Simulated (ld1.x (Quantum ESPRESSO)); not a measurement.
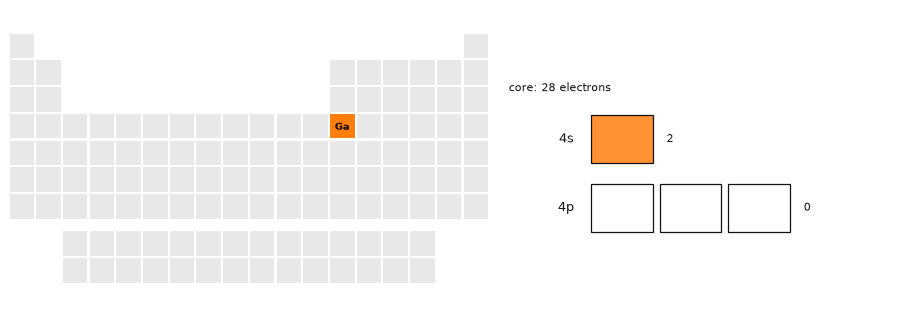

Fig. 1: Left, the place of gallium in the periodic table; right, the valence shells of the reference configuration: a box for each of the 2l + 1 orbitals, shaded by the share of the shell that is filled, with the electron count at the right.

**Pseudopotential generation for Ga**

Gallium (Ga, Z = 31), core [Ar] 3d10, reference valence 4s2 4p0 (an ion of charge +1), valence charge 3. Level asked for: ultrasoft potential, PBEsol, scalar-relativistic, made with ld1.x (Quantum ESPRESSO) 7.5.

## Input file
```
 &input
   title='Ga', zed=31., rel=1, dft='PBESOL', iswitch=3,
   config='[Ar] 3d10 4s2 4p0 4d-2',
   nld=3, rlderiv=2.15, eminld=-3.0, emaxld=5.0, deld=0.02
 /
 &inputp
   pseudotype=3, tm=.true., lloc=-1, rcloc=1.70,
   nlcc=.true., new_core_ps=.true.,
   which_augfun='PSQ', rmatch_augfun=1.10,
   file_pseudopw='Ga.UPF', file_wfcaegen='ae.wfc', file_wfcncgen='nc.wfc', file_beta='beta', file_chi='chi', file_wfcusgen='us.wfc'
 /
5
4S  1  0   2.00   0.00  1.40  1.50  0.0
4S  1  0   0.00   3.85  1.40  1.50  0.0
4P  2  1   0.00   0.00  1.45  1.95  0.0
4P  2  1   0.00  -0.20  1.45  1.95  0.0
4D  3  2  -2.00   0.45  1.30  1.60  0.0
 &test
   configts(1)='4s2 4p0'
 /
```

Hardware: 1 CPU thread, shared host.

Launched with:
```bash
ld1.x < Ga.in > Ga.out
```

## Log
```
     Program LD1 v.7.5

     !!!!!!!!!!!!!!!!!!! WARNING !!!!!!!!!!!!!!!!!!!!!!!
     Message from routine ld1_readin:
     US requires at least two energies per channel 4D
     !!!!!!!!!!!!!!!!!!!!!!!!!!!!!!!!!!!!!!!!!!!!!!!!!!!
     --------------------------- All-electron run ----------------------------

     Ga
     scalar relativistic calculation

     atomic number is 31.00
     dft =PBESOL   lsd =0 sic =0 latt =0  beta=0.20 tr2=1.0E-14
     Exchange-correlation= PBESOL
                           (   1   4  10   8   0   0   0)
     mesh =1205 r(mesh) = 101.09016 a.u. xmin = -7.00 dx = 0.01250
     1 Ry =  13.60569312 eV, c = 137.03599908

     n l     nl                  e(Ry)          e(Ha)          e(eV)
     1 0     1S 1( 2.00)      -751.8546      -375.9273    -10229.5031
     2 0     2S 1( 2.00)       -93.3071       -46.6535     -1269.5075
     2 1     2P 1( 6.00)       -81.3289       -40.6645     -1106.5363
     3 0     3S 1( 2.00)       -11.4721        -5.7361      -156.0864
     3 1     3P 1( 6.00)        -7.8640        -3.9320      -106.9947
     3 2     3D 1(10.00)        -2.0181        -1.0091       -27.4578
     4 0     4S 1( 2.00)        -1.2026        -0.6013       -16.3619
     4 1     4P 1( 0.00)        -0.6653        -0.3326        -9.0514

     final scf error:  2.8E-15 reached in  32 iterations

     Etot =   -3884.502444 Ry,   -1942.251222 Ha,  -52851.348190 eV

     Ekin =    3950.192100 Ry,    1975.096050 Ha,   53745.101484 eV
     Encl =   -9346.556498 Ry,   -4673.278249 Ha, -127166.379466 eV
     Eh   =    1659.429207 Ry,     829.714603 Ha,   22577.684545 eV
     Exc  =    -147.567253 Ry,     -73.783626 Ha,   -2007.754753 eV

     normalization and overlap integrals

     s(1S/1S) =  1.000000  <r> =   0.0486  <r2> =    0.0032  r(max) =   0.0319
     s(2S/2S) =  1.000000  <r> =   0.2180  <r2> =    0.0561  r(max) =   0.1833
     s(2P/2P) =  1.000000  <r> =   0.1908  <r2> =    0.0446  r(max) =   0.1464
     s(3S/3S) =  1.000000  <r> =   0.6524  <r2> =    0.4916  r(max) =   0.5647
     s(3P/3P) =  1.000000  <r> =   0.6796  <r2> =    0.5451  r(max) =   0.5647
     s(3D/3D) =  1.000000  <r> =   0.8078  <r2> =    0.8532  r(max) =   0.5305
     s(4S/4S) =  1.000000  <r> =   2.2101  <r2> =    5.6120  r(max) =   1.8515
     s(4P/4P) =  1.000000  <r> =   2.8394  <r2> =    9.3842  r(max) =   2.3187

     ------------------------ End of All-electron run ------------------------

     --------------------- Generating US pseudopotential ---------------------

      Generating local potential from pseudized AE potential:
      Matching radius rcloc =   1.7000

      Local pseudo, rcloc= 1.718 Estimated cut-off energy=     7.99 Ry

      Computing core charge for nlcc:

       r > 1.57 : true rho core
      Core charge pseudized with two Bessel functions
      Integrated core pseudo-charge :   7.24
      Wfc-us  4S rcutus= 1.516  Estimated cut-off energy=    52.29 Ry
      Wfc-us  4S rcutus= 1.516  Estimated cut-off energy=    25.43 Ry
      Wfc-us  4P rcutus= 1.946  Estimated cut-off energy=    19.15 Ry
      Wfc-us  4P rcutus= 1.946  Estimated cut-off energy=    19.78 Ry
      Wfc-us  4D rcutus= 1.594  Estimated cut-off energy=    85.58 Ry

     Q pseudized with Bessel functions
     Expected ecutrho=     339.1943 due to l1=  2   l2=  2

       Warning: n=1, l=0 expected 0 nodes, found 1
       Setting wfc to zero for this iteration
       (This warning will only be printed once per wavefunction)

       Zero norm: self consistency problem; state:  1 (l=  0, j=0.0)

     ------------------- End of pseudopotential generation -------------------

     --------------------------- All-electron run ----------------------------

     Ga
     scalar relativistic calculation

     atomic number is 31.00
     dft =PBESOL   lsd =0 sic =0 latt =0  beta=0.20 tr2=1.0E-14
     Exchange-correlation= PBESOL
                           (   1   4  10   8   0   0   0)
     mesh =1205 r(mesh) = 101.09016 a.u. xmin = -7.00 dx = 0.01250
     1 Ry =  13.60569312 eV, c = 137.03599908

     n l     nl                  e(Ry)          e(Ha)          e(eV)
     1 0     1S 1( 2.00)      -751.8546      -375.9273    -10229.5031
     2 0     2S 1( 2.00)       -93.3071       -46.6535     -1269.5075
     2 1     2P 1( 6.00)       -81.3289       -40.6645     -1106.5363
     3 0     3S 1( 2.00)       -11.4721        -5.7361      -156.0864
     3 1     3P 1( 6.00)        -7.8640        -3.9320      -106.9947
     3 2     3D 1(10.00)        -2.0181        -1.0091       -27.4578
     4 0     4S 1( 2.00)        -1.2026        -0.6013       -16.3619
     4 1     4P 1( 0.00)        -0.6653        -0.3326        -9.0514

     final scf error:  2.8E-15 reached in  32 iterations

     Etot =   -3884.502444 Ry,   -1942.251222 Ha,  -52851.348190 eV

     Ekin =    3950.192100 Ry,    1975.096050 Ha,   53745.101484 eV
     Encl =   -9346.556498 Ry,   -4673.278249 Ha, -127166.379466 eV
     Eh   =    1659.429207 Ry,     829.714603 Ha,   22577.684545 eV
     Exc  =    -147.567253 Ry,     -73.783626 Ha,   -2007.754753 eV

     normalization and overlap integrals

     s(1S/1S) =  1.000000  <r> =   0.0486  <r2> =    0.0032  r(max) =   0.0319
     s(2S/2S) =  1.000000  <r> =   0.2180  <r2> =    0.0561  r(max) =   0.1833
     s(2P/2P) =  1.000000  <r> =   0.1908  <r2> =    0.0446  r(max) =   0.1464
     s(3S/3S) =  1.000000  <r> =   0.6524  <r2> =    0.4916  r(max) =   0.5647
     s(3P/3P) =  1.000000  <r> =   0.6796  <r2> =    0.5451  r(max) =   0.5647
     s(3D/3D) =  1.000000  <r> =   0.8078  <r2> =    0.8532  r(max) =   0.5305
     s(4S/4S) =  1.000000  <r> =   2.2101  <r2> =    5.6120  r(max) =   1.8515
     s(4P/4P) =  1.000000  <r> =   2.8394  <r2> =    9.3842  r(max) =   2.3187

     ------------------------ End of All-electron run ------------------------

     Computing logarithmic derivative in   2.13781
       Zero norm: self consistency problem; state:  1 (l=  0, j=0.0)
       Zero norm: self consistency problem; state:  1 (l=  0, j=0.0)
       Zero norm: self consistency problem; state:  1 (l=  0, j=0.0)

 %%%%%%%%%%%%%%%%%%%%%%%%%%%%%%%%%%%%%%%%%%%%%%%%%%%%%%%%%%%%%%%%%%%%%%%%%%%%%%
     Error in routine run_pseudo (1):
     Errors in PS-KS equation
 %%%%%%%%%%%%%%%%%%%%%%%%%%%%%%%%%%%%%%%%%%%%%%%%%%%%%%%%%%%%%%%%%%%%%%%%%%%%%%

     stopping ...
```

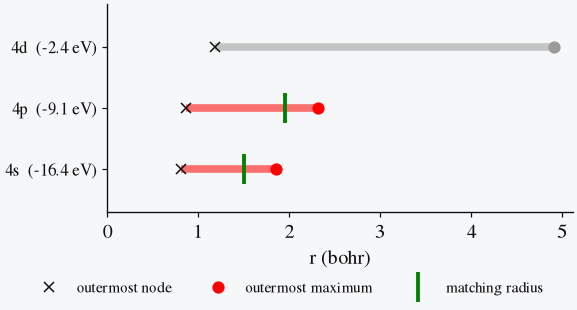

Fig. 2: Outer shells of the all-electron reference atom: each bar runs from the outermost node (or the nucleus) to the outermost maximum of u(r); the tick is the radius chosen for the pseudo-wave. Shells without a tick have no pseudo-wave of their own. Levels, nodes and maxima are from ld1.x, scalar-relativistic.

- Radii against the shells: 4s: 1.50 bohr, between node and maximum; 4p: 1.95 bohr, between node and maximum.

## What the run reported

```
quantity                value
 outcome  ended with an error
```

## Diagnosis

The generator stopped with the message “run_pseudo: Errors in PS-KS equation”. In words: the pseudo-atom solver did not find the valence states with the expected number of nodes, which is the usual sign of a ghost state.

Timing: the calculation behind this lasted 0.45 s of wall time on one thread (processor not recorded).
